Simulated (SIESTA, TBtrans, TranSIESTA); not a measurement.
# Green-function transport: In chain with one H atom in line

How does In chain with one H atom in line carry current as the voltage rises? The current runs along the third cell vector; the first and last atoms are layers of the leads.

Calculated with SIESTA 5.4.2, TranSIESTA 5.4.2 and TBtrans 5.4.2; PBE, numerical atomic orbitals (SZP), PseudoDojo norm-conserving files converted to PSML; Green functions with half-infinite leads, in the first sound run; inputs show where later runs differ.

### Step 1. Set-up

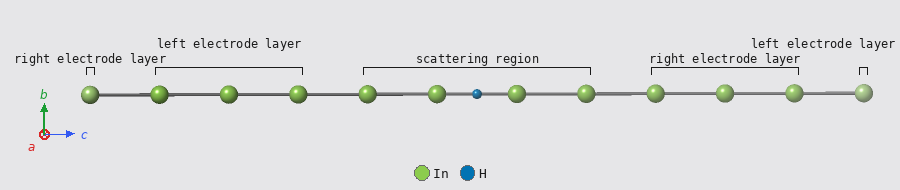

The cell as given, from the side, with the c axis across the page (indium green, hydrogen blue). Some periodic images of atoms are drawn too.

The cell holds 11 atoms: 10 In and 1 H. Cell: a = 9.000 Å, b = 9.000 Å, c = 29.944 Å, α = 90.0°, β = 90.0°, γ = 90.0°. Regions: left electrode layer, 3 atoms (3 In); scattering region, 5 atoms (4 In and 1 H); right electrode layer, 3 atoms (3 In). Vacuum lies along a and b. The structure's axis is c.

As a file:

```xyz
11
Lattice="9.0000 0.0000 0.0000 0.0000 9.0000 0.0000 0.0000 0.0000 29.9444" Properties=species:S:1:pos:R:3
In    4.5000    4.5000    1.4750
In    4.5000    4.5000    4.4250
In    4.5000    4.5000    7.3750
In    4.5000    4.5000   10.3250
In    4.5000    4.5000   13.2750
H     4.5000    4.5000   14.9722
In    4.5000    4.5000   16.6694
In    4.5000    4.5000   19.6194
In    4.5000    4.5000   22.5694
In    4.5000    4.5000   25.5194
In    4.5000    4.5000   28.4694
```

### Step 2. One principal layer of the lead

First the electrode alone: a periodic run of one principal layer, saved for the self-energies. Its Fermi level is the reference for all that follows.

Contents of ELEC.fdf:

```
SystemLabel ELEC
NumberOfAtoms 3
NumberOfSpecies 2
%block ChemicalSpeciesLabel
  1 49 In
  2 1 H
%endblock ChemicalSpeciesLabel
LatticeConstant 1.0 Ang
%block LatticeVectors
  9.000000 0.000000 0.000000
  0.000000 9.000000 0.000000
  0.000000 0.000000 8.850000
%endblock LatticeVectors
AtomicCoordinatesFormat Ang
%block AtomicCoordinatesAndAtomicSpecies
  4.500000 4.500000 1.475000 1
  4.500000 4.500000 4.425000 1
  4.500000 4.500000 7.375000 1
%endblock AtomicCoordinatesAndAtomicSpecies
XC.Functional GGA
XC.Authors PBE
PAO.BasisSize SZP
PAO.EnergyShift 0.01 Ry
PAO.SplitNorm 0.15
Mesh.Cutoff 250 Ry
ElectronicTemperature 300 K
Spin non-polarized
MaxSCFIterations 200
SCF.MustConverge true
SCF.DM.Tolerance 0.0001
SCF.H.Tolerance 0.001 eV
SCF.Mixer.Method Pulay
SCF.Mixer.Weight 0.1
SCF.Mixer.History 10
WriteMullikenPop 1
%block kgrid.MonkhorstPack
  1 0 0 0.0
  0 1 0 0.0
  0 0 34 0.0
%endblock kgrid.MonkhorstPack
Diag.ParallelOverK true
TS.HS.Save true
TS.DE.Save true
```

Run with:

```
$ OMP_NUM_THREADS=1 mpirun -n 2 siesta ELEC.fdf > main.lead.out
```

The program printed:

```text
[set-up: chosen lines alone; mixer, timer, moment and ruler lines and repeats of a warning are left out throughout]
                           *  WELCOME TO SIESTA  *
reinit: Reading from file ELEC.fdf
reinit: System Label: ELEC
Semicore shell(s) with 10 electrons included in the valence for In
%block PAO.Basis                 # Define Basis set
# WARNING: This information might be incomplete!
In                    4                    # Species label, number of l-shells
 n=5   0   1                         # n, l, Nzeta
   6.130
   1.000
 n=5   1   1                         # n, l, Nzeta
   8.345
   1.000
 n=4   2   1                         # n, l, Nzeta
   3.597
   1.000
 n=5   2   1                         # n, l, Nzeta
   8.345
   1.000
H                     1                    # Species label, number of l-shells
 n=1   0   1 P   1                   # n, l, Nzeta, Polarization, NzetaPol
   5.233
   1.000
%endblock PAO.Basis
siesta: System type = chain
initatomlists: Number of atoms, orbitals, and projectors:      3    42    54
redata: Spin configuration                          = none
redata: Mesh Cutoff                                 =   250.0000 Ry
redata: Max. number of SCF Iter                     =      200
Total number of electrons:    39.000000
siesta: k-grid: Number of k-points = 18
Attempting to read DM from file... Failed...
InitMesh: MESH = 90 x 90 x 90 = 729000
InitMesh: Mesh cutoff (required, used) =   250.000   276.377 Ry
[...]
iscf     Eharris(eV)        E_KS(eV)     FreeEng(eV)     dDmax    Ef(eV) dHmax(eV)
   scf:    1    -5419.148311    -5417.010444    -5417.025778  0.490895 -2.887665  2.808643
   scf:    2    -5417.095339    -5417.053246    -5417.068714  0.008438 -2.951696  2.442658
   scf:    3    -5417.287507    -5417.186280    -5417.202697  0.052826 -3.388862  0.046136
   scf:    4    -5417.186251    -5417.186266    -5417.202688  0.000135 -3.390704  0.049989
   scf:    5    -5417.186461    -5417.186370    -5417.202817  0.001762 -3.368461  0.014117
   scf:    6    -5417.186385    -5417.186378    -5417.202819  0.000163 -3.370283  0.005375
   scf:    7    -5417.186398    -5417.186388    -5417.202820  0.000162 -3.372912  0.001635
mix: Pulay -- inversion failed, > SVD [rank/size] 3 / 6
   scf:    8    -5417.186387    -5417.186387    -5417.202820  0.000030 -3.372606  0.000088
SCF Convergence by DM+H criterion
max |DM_out - DM_in|         :     0.0000302179
max |H_out - H_in|      (eV) :     0.0000882937
SCF cycle converged after 8 iterations
[...]
siesta: E_KS(eV) =            -5417.1864
[...]
Max    0.000000    constrained
[...]
siesta: Final energy (eV):
siesta:  Band Struct. =    -597.002719
siesta:       Kinetic =    3424.370731
siesta:       Hartree =    3417.041867
siesta:         Edftu =       0.000000
siesta:       Eso     =       0.000000
siesta:    Ext. field =       0.000000
siesta:         Exch. =   -1536.914611
siesta:         Corr. =     -95.680023
siesta:     Bulk bias =       0.000000
siesta:   Exch.-corr. =   -1632.594635
siesta:  Ion-electron =   -9916.203046
siesta:       Ion-ion =    -709.801305
siesta:       Ekinion =       0.000000
siesta: D3 dispersion =       0.000000
siesta:         Total =   -5417.186387
siesta:         Fermi =      -3.372606
[...]
WARNING: BASIS_ENTHALPY and BASIS_HARRIS_ENTHALPY files are deprecated. They will be removed in future releases.
[...]
Mulliken Atomic Populations:
Atom #   charge [q] valence [e]  Species
     1     0.000000   13.000000  In
     2     0.000000   13.000000  In
     3    -0.000000   13.000000  In
--------------------
 Total     0.000000
[...]
Job completed
Job completed
```

Wall time 5.9 s (2 MPI ranks of Arm Neoverse V1, shared host); peak memory 0.47 GiB.

This step gave:

| Quantity | Value |
| --- | --- |
| free energy | -5417.2028 eV |
| Fermi energy | -3.373 eV |
| orbitals | 42 |
| largest coupling past the next principal layer | 0 eV |

SIESTA lists orbital radii in bohr. The longest on the lead's atoms, 8.35 bohr, is 4.42 Å, so two such orbitals overlap up to 8.83 Å; the nearest atoms of layers two apart are 11.80 Å apart. The projectors of the pseudopotentials let the Hamiltonian reach a little farther than the overlap.

A principal layer may touch only the next one. The stored Hamiltonian has no element past the next layer.

### Step 3. The junction at zero bias, case first run

This step: PBE, numerical atomic orbitals (SZP), PseudoDojo norm-conserving files converted to PSML; open system by non-equilibrium Green functions (TranSIESTA 5.4.2).

Now the junction itself. A periodic cycle gives a start, then the density is found from Green functions with open boundaries, summed on a complex contour that starts below the deepest valence shell.

Contents of DEV.fdf:

```
SystemLabel DEV
NumberOfAtoms 11
NumberOfSpecies 2
%block ChemicalSpeciesLabel
  1 49 In
  2 1 H
%endblock ChemicalSpeciesLabel
LatticeConstant 1.0 Ang
%block LatticeVectors
  9.000000 0.000000 0.000000
  0.000000 9.000000 0.000000
  0.000000 0.000000 29.944400
%endblock LatticeVectors
AtomicCoordinatesFormat Ang
%block AtomicCoordinatesAndAtomicSpecies
  4.500000 4.500000 1.475000 1
  4.500000 4.500000 4.425000 1
  4.500000 4.500000 7.375000 1
  4.500000 4.500000 10.325000 1
  4.500000 4.500000 13.275000 1
  4.500000 4.500000 14.972200 2
  4.500000 4.500000 16.669400 1
  4.500000 4.500000 19.619400 1
  4.500000 4.500000 22.569400 1
  4.500000 4.500000 25.519400 1
  4.500000 4.500000 28.469400 1
%endblock AtomicCoordinatesAndAtomicSpecies
XC.Functional GGA
XC.Authors PBE
PAO.BasisSize SZP
PAO.EnergyShift 0.01 Ry
PAO.SplitNorm 0.15
Mesh.Cutoff 250 Ry
ElectronicTemperature 300 K
Spin non-polarized
MaxSCFIterations 200
SCF.MustConverge true
SCF.DM.Tolerance 0.002
SCF.H.Tolerance 0.03 eV
TS.SCF.DM.Tolerance 0.0001
TS.SCF.H.Tolerance 2.205e-04 Ry
SCF.Mixer.Method Pulay
SCF.Mixer.Weight 0.1
SCF.Mixer.History 10
WriteMullikenPop 1
%block kgrid.MonkhorstPack
  1 0 0 0.0
  0 1 0 0.0
  0 0 6 0.0
%endblock kgrid.MonkhorstPack
%block TS.Elecs
  Left
  Right
%endblock TS.Elecs
%block TS.Elec.Left
  HS ELEC.TSHS
  DM-init bulk
  chemical-potential Left
  semi-inf-direction -A3
  electrode-position 1
  bulk true
  Eta 0.0001 eV
  Out-of-core true
  tbt.Out-of-core false
%endblock TS.Elec.Left
%block TS.Elec.Right
  HS ELEC.TSHS
  DM-init bulk
  chemical-potential Right
  semi-inf-direction +A3
  electrode-position end -1
  bulk true
  Eta 0.0001 eV
  Out-of-core true
  tbt.Out-of-core false
%endblock TS.Elec.Right
%block TS.ChemPots
  Left
  Right
%endblock TS.ChemPots
%block TS.ChemPot.Left
  mu V/2
  contour.eq
    begin
      C-Left
      T-Left
    end
%endblock TS.ChemPot.Left
%block TS.Contour.C-Left
  part circle
  from -40.0 eV + V/2 to -10 kT + V/2
  points 25
  method g-legendre
%endblock TS.Contour.C-Left
%block TS.Contour.T-Left
  part tail
  from prev to inf
  points 10
  method g-fermi
%endblock TS.Contour.T-Left
%block TS.ChemPot.Right
  mu -V/2
  contour.eq
    begin
      C-Right
      T-Right
    end
%endblock TS.ChemPot.Right
%block TS.Contour.C-Right
  part circle
  from -40.0 eV - V/2 to -10 kT - V/2
  points 25
  method g-legendre
%endblock TS.Contour.C-Right
%block TS.Contour.T-Right
  part tail
  from prev to inf
  points 10
  method g-fermi
%endblock TS.Contour.T-Right
TS.Elecs.Neglect.Principal true
TS.Contours.Eq.Pole 2.5 eV
%block TS.Contours.nEq
  neq
%endblock TS.Contours.nEq
%block TS.Contour.nEq.neq
  part line
  from -|V|/2 - 5 kT to |V|/2 + 5 kT
  delta 0.02 eV
  method mid-rule
%endblock TS.Contour.nEq.neq
SaveElectrostaticPotential true
DM.UseSaveDM true
SolutionMethod transiesta
TS.Voltage 0 eV
TS.SCF.dQ.Converge false
TS.Contours.nEq.Eta 0.005 eV
```

Run with:

```
$ OMP_NUM_THREADS=1 mpirun -n 2 siesta DEV.fdf > main.scf0.out
```

The program printed:

```text
[set-up: chosen lines alone; mixer, timer, moment and ruler lines and repeats of a warning are left out throughout]
                           *  WELCOME TO SIESTA  *
reinit: Reading from file DEV.fdf
reinit: System Label: DEV
Semicore shell(s) with 10 electrons included in the valence for In
# WARNING: This information might be incomplete!
siesta: System type = chain
initatomlists: Number of atoms, orbitals, and projectors:     11   144   185
redata: Spin configuration                          = none
redata: Mesh Cutoff                                 =   250.0000 Ry
redata: Max. number of SCF Iter                     =      200
Total number of electrons:   131.000000
siesta: k-grid: Number of k-points = 4
ts: Voltage                                         =    0.0000 Volts
ts: Electronic temperature                          =  300.000000 K
ts: Solution method                                 =    BTD
ts:           >> Electrodes <<
ts: >> Left
ts:   Semi-infinite direction for electrode         = negative wrt. E3
ts:   Chemical shift                                =    0.000000 eV
ts:   Electronic temperature                        =  300.000000 K
ts:   Bulk H, S in electrode region                 =    T
ts: >> Right
ts:   Semi-infinite direction for electrode         = positive wrt. E3
ts:   Chemical shift                                =    0.000000 eV
ts:   Electronic temperature                        =  300.000000 K
ts:   Bulk H, S in electrode region                 =    T
ts:            >> Residual contour <<
ts:    Number of poles                              =   16
ts:          >> Equilibrium contour <<
 Left principal cell is perfect!
 Right principal cell is perfect!
Attempting to read DM, EDM from TSDE file... Failed...
Attempting to read DM from file... Failed...
transiesta: Initialization run using siesta
InitMesh: MESH = 90 x 90 x 288 = 2332800
InitMesh: Mesh cutoff (required, used) =   250.000   255.656 Ry
[...]
iscf     Eharris(eV)        E_KS(eV)     FreeEng(eV)     dDmax    Ef(eV) dHmax(eV)
   scf:    1   -18076.678791   -18070.725296   -18070.784682  0.529976 -2.889985  4.221554
   scf:    2   -18069.701611   -18070.545166   -18070.602628  0.051275 -2.985911  4.329788
   scf:    3   -18064.849135   -18069.475560   -18069.532073  0.092536 -2.941403  9.503139
   scf:    4   -18070.125568   -18069.906670   -18069.959842  0.091680 -3.127858  7.981382
   scf:    5   -18071.574341   -18071.495502   -18071.555471  0.131780 -3.425066  0.357049
   scf:    6   -18071.497509   -18071.497308   -18071.557360  0.002194 -3.430003  0.544018
   scf:    7   -18071.497469   -18071.502025   -18071.562251  0.025823 -3.463246  0.219451
   scf:    8   -18071.474186   -18071.494890   -18071.554768  0.012868 -3.433650  0.515787
   scf:    9   -18071.507970   -18071.504302   -18071.564195  0.005486 -3.440696  0.203520
   scf:   10   -18071.504301   -18071.505071   -18071.565020  0.003113 -3.448778  0.209155
   scf:   11   -18071.502374   -18071.504057   -18071.564043  0.002184 -3.454992  0.245201
   scf:   12   -18071.506995   -18071.505754   -18071.565717  0.001274 -3.453465  0.155202
   scf:   13   -18071.506932   -18071.506760   -18071.566653  0.001609 -3.455735  0.010793
SCF Convergence by DM+H criterion
max |DM_out - DM_in|         :     0.0016086364
max |H_out - H_in|      (eV) :     0.0107929441
SCF cycle converged after 13 iterations
[...]
*  WELCOME TO TRANSIESTA  *
[...]
transiesta: Initializing bulk DM in electrodes.
[...]
transiesta: Charge distribution, target =    131.00000
Total charge                  [Q]  :    130.99513
Device                        [D]  :     52.39362
Left                          [E1] :    38.36316
Left                 / device [C1] :     0.61919
Right                         [E2] :    38.36316
Right                / device [C2] :     0.61917
Other                         [O]  :      0.63684
Excess charge                [dQ]  : -4.86524E-03
ts-q:         D        E1        C1        E2        C2         dQ
ts-q:    52.442    38.363     0.622    38.363     0.622  0.487E-01
[...]
iscf     Eharris(eV)        E_KS(eV)     FreeEng(eV)     dDmax    Ef(eV) dHmax(eV)
ts-scf:    1   -22499.356974   -22499.166239   -22499.166239  0.010460 -3.455735  0.409219
ts-q:    52.094    38.363     0.613    38.363     0.611 -0.320E+00
ts-scf:    2   -22495.824084   -22497.747539   -22497.747539  0.040141 -3.455735  2.095544
ts-q:    52.380    38.363     0.625    38.363     0.624 -0.797E-02
ts-scf:    3   -22500.178079   -22499.006974   -22499.006974  0.031439 -3.455735  0.084256
ts-q:    52.382    38.363     0.624    38.363     0.626 -0.449E-02
ts-scf:    4   -22499.052153   -22499.029512   -22499.029512  0.001363 -3.455735  0.078829
ts-q:    52.383    38.363     0.626    38.363     0.625 -0.290E-02
ts-scf:    5   -22499.049727   -22499.039614   -22499.039614  0.001032 -3.455735  0.049581
ts-q:    52.385    38.363     0.628    38.363     0.628  0.386E-02
ts-scf:    6   -22499.143365   -22499.091175   -22499.091175  0.001309 -3.455735  0.010613
ts-q:    52.380    38.363     0.628    38.363     0.628 -0.161E-03
ts-scf:    7   -22499.081836   -22499.086741   -22499.086741  0.000816 -3.455735  0.021635
ts-q:    52.393    38.363     0.629    38.363     0.629  0.142E-01
ts-scf:    8   -22499.187025   -22499.136446   -22499.136446  0.001366 -3.455735  0.068160
ts-q:    52.377    38.363     0.628    38.363     0.628 -0.309E-02
ts-scf:    9   -22499.013307   -22499.076087   -22499.076087  0.001634 -3.455735  0.039657
ts-q:    52.384    38.363     0.629    38.363     0.629  0.449E-02
ts-scf:   10   -22499.129054   -22499.102224   -22499.102224  0.000726 -3.455735  0.007863
mix: Pulay -- inversion failed, > SVD [rank/size] 7 / 9
ts-q:    52.383    38.363     0.628    38.363     0.628  0.333E-02
ts-scf:   11   -22499.094187   -22499.098266   -22499.098266  0.000114 -3.455735  0.000523
ts-q:    52.383    38.363     0.628    38.363     0.628  0.291E-02
ts-scf:   12   -22499.094873   -22499.096592   -22499.096592  0.000036 -3.455735  0.002311
SCF Convergence by DM+H criterion
max |DM_out - DM_in|         :     0.0000355422
max |H_out - H_in|      (eV) :     0.0023109757
     Q(TS) - Q(dev)          :     0.0029051678
SCF cycle converged after 12 iterations
[...]
siesta: E_KS(eV) =           -18071.5085
[...]
Max    2.582376    constrained
[...]
Max    2.582376    constrained
[...]
transiesta: Charge distribution, target =    131.00000
Total charge                  [Q]  :    131.00291
Device                        [D]  :     52.38283
Left                          [E1] :    38.36316
Left                 / device [C1] :     0.62846
Right                         [E2] :    38.36316
Right                / device [C2] :     0.62846
Other                         [O]  :      0.63684
Excess charge                [dQ]  :  2.90517E-03
[...]
siesta: Final energy (eV):
siesta:  Band Struct. =   -2020.938732
siesta:       Kinetic =   11424.870536
siesta:       Hartree =   11412.864958
siesta:         Edftu =       0.000000
siesta:       Eso     =       0.000000
siesta:    Ext. field =       0.000000
siesta:         Exch. =   -5131.644075
siesta:         Corr. =    -319.778680
siesta:     Bulk bias =       0.000000
siesta:   Exch.-corr. =   -5451.422754
siesta:  Ion-electron =  -33128.263823
siesta:       Ion-ion =   -2329.557415
siesta:       Ekinion =       0.000000
siesta: D3 dispersion =       0.000000
siesta:         Total =  -18071.508499
ts:         E-dN  =       0.000000
ts:     Band Stru =    -824.480991
ts:       Kinetic =    4578.522424
ts:      Ion-elec =  -30709.503804
ts:         Total =  -22499.096592
siesta:         Fermi =      -3.455735
siesta: Atomic forces (eV/Ang):
siesta:      1   -0.000000    0.000000   -0.003175
siesta:      2   -0.000000    0.000000    0.016373
siesta:      3   -0.000000    0.000000   -0.140511
siesta:      4    0.000000   -0.000000    0.182120
siesta:      5   -0.000000   -0.000000   -2.582376
siesta:      6    0.000000    0.000000   -0.000008
siesta:      7    0.000000   -0.000000    2.582376
siesta:      8   -0.000000    0.000000   -0.182119
siesta:      9    0.000000   -0.000000    0.140514
siesta:     10    0.000000   -0.000000   -0.016371
siesta:     11   -0.000000    0.000000    0.003177
siesta: ----------------------------------------
siesta:    Tot   -0.000000   -0.000000    0.000000
[...]
WARNING: BASIS_ENTHALPY and BASIS_HARRIS_ENTHALPY files are deprecated. They will be removed in future releases.
[...]
Mulliken Atomic Populations:
Atom #   charge [q] valence [e]  Species
     1     0.000000   13.000000  In
     2    -0.000977   13.000977  In
     3     0.005169   12.994831  In
     4    -0.033504   13.033504  In
     5     0.322823   12.677177  In
     6    -0.589922    1.589922  H
     7     0.322819   12.677181  In
     8    -0.033505   13.033505  In
     9     0.005169   12.994831  In
    10    -0.000977   13.000977  In
    11    -0.000000   13.000000  In
--------------------
 Total    -0.002905
[...]
dhscf: Vacuum level (max, mean) =    0.006126   -0.021718 eV
[...]
Job completed
Job completed
```

The job ended after 39 s (2 MPI ranks; peak memory 0.75 GiB).

Numbers from this step:

```
orbitals                         : 144
excess charge of the open region : 0.00291 e
```

The open region is not held to a fixed charge; it ends 0.0029 electron over neutrality, which is small. The largest force on an atom between the electrode layers and over 3 Å from them is 2.6 eV/Å, so this geometry lies well off its minimum at this level.

(Part 1 of 4 ends here.)

[Logs are printed without paths, hosts, clocks, repeated set-up lines and the standing remarks that a program may print on its own settings, such as how far it seeks lower states.]

[Hosts, paths, dates, database ids (printed as entryN), source tags and the programs' standing remarks are cut or masked in the printed files.]

[The hand estimate by Mott's formula is printed only where it lies within 25 % of the full integral.]
